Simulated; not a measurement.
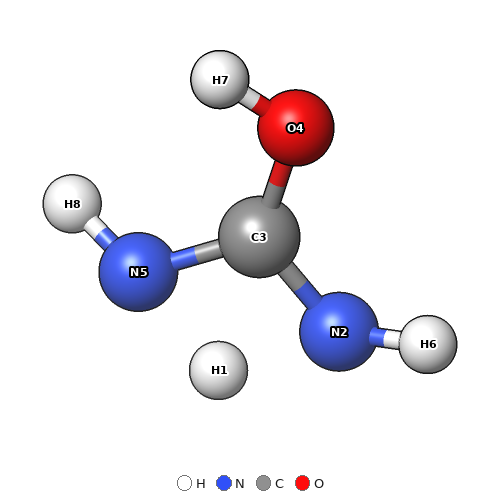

The system is the reacting system CH4N2O (one molecule; an intramolecular 1,3-shift); the picture shows the reference structure. Coordinates scanned: (1) distance H1–N5 (bond that forms); (2) distance H1–N2 (bond that breaks). Relaxed at each point: all other coordinates. Grid: 12 × 12 points. Points are written as (first, second). Energies: kcal/mol, counted from the lowest grid point. The reference is spin-restricted, so regions where a bond is pulled apart into radicals lie too high. All numbers below come from RKS BHLYP-D4/def2-SVP.

Its coordinates:

```xyz
8

H    -0.3021   -1.1227    0.8985
N    -0.2905   -1.1975   -0.4445
C     0.0111    0.0386   -0.1664
O     0.2605    0.9739   -1.0675
N     0.0370    0.1547    1.1513
H    -0.0536   -1.6136   -1.3311
H     0.5996    1.7600   -0.6432
H    -0.2619    1.0064    1.6029
```

Range: distance H1–N5 (bond that forms) from 0.918 to 2.118 Å; distance H1–N2 (bond that breaks) from 0.918 to 2.418 Å.

What will the energy surface look like?

Answer. The lowest grid point is at (0.978 Å, 2.418 Å). It lies at the edge of the scanned range, so the true minimum may lie outside. The highest grid point, (0.918 Å, 0.918 Å), lies 212 kcal/mol above the lowest. On the interpolated surface the lowest path from the side where the first distance is long, (2.118 Å, 0.993 Å), to the side where the second distance is long, about (1.00 Å, 2.42 Å), has its top at about (1.33 Å, 1.35 Å), about 47 kcal/mol above the start and 49 kcal/mol above the end.

| second ↓, first → | 0.918 | 0.978 | 1.060 | 1.155 | 1.257 | 1.366 | 1.481 | 1.600 | 1.724 | 1.852 | 1.983 | 2.118 |
| --- | --- | --- | --- | --- | --- | --- | --- | --- | --- | --- | --- | --- |
| 2.418 | 5 | 0 | 1 | 9 | 21 | 36 | 52 | 68 | 84 | 99 | 112 | 124 |
| 2.250 | 6 | 1 | 2 | 10 | 22 | 37 | 53 | 69 | 84 | 99 | 112 | 124 |
| 2.085 | 9 | 4 | 5 | 12 | 24 | 39 | 54 | 70 | 85 | 99 | 111 | 122 |
| 1.925 | 15 | 10 | 10 | 16 | 28 | 41 | 56 | 71 | 85 | 97 | 106 | 108 |
| 1.771 | 23 | 17 | 17 | 22 | 32 | 44 | 57 | 70 | 82 | 90 | 91 | 92 |
| 1.621 | 35 | 28 | 25 | 29 | 37 | 47 | 58 | 67 | 73 | 74 | 74 | 73 |
| 1.478 | 50 | 41 | 37 | 38 | 43 | 49 | 55 | 58 | 59 | 57 | 56 | 54 |
| 1.342 | 71 | 59 | 51 | 48 | 48 | 49 | 49 | 46 | 43 | 40 | 37 | 35 |
| 1.214 | 97 | 82 | 69 | 60 | 54 | 47 | 41 | 35 | 30 | 25 | 21 | 18 |
| 1.096 | 132 | 112 | 92 | 75 | 60 | 48 | 37 | 28 | 21 | 14 | 10 | 6 |
| 0.993 | 173 | 146 | 118 | 93 | 72 | 54 | 40 | 29 | 19 | 12 | 7 | 2 |
| 0.918 | 212 | 180 | 145 | 114 | 88 | 67 | 50 | 37 | 26 | 18 | 12 | 8 |

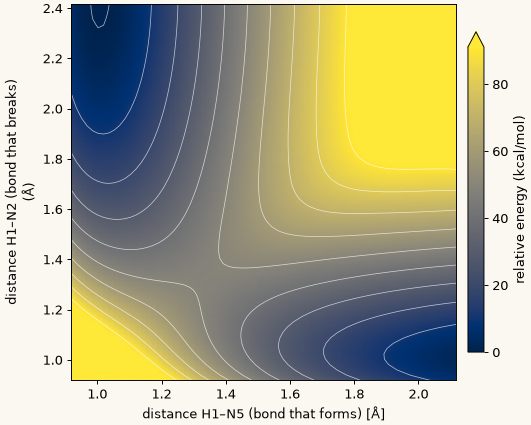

Drawn: a smooth colour map with a few white contour lines, one colour for all values above the top of the scale. Between grid points the surface is interpolated.

The whole map (144 points run) took 35 min on 1 thread of Arm Neoverse V1, with other jobs on the host.
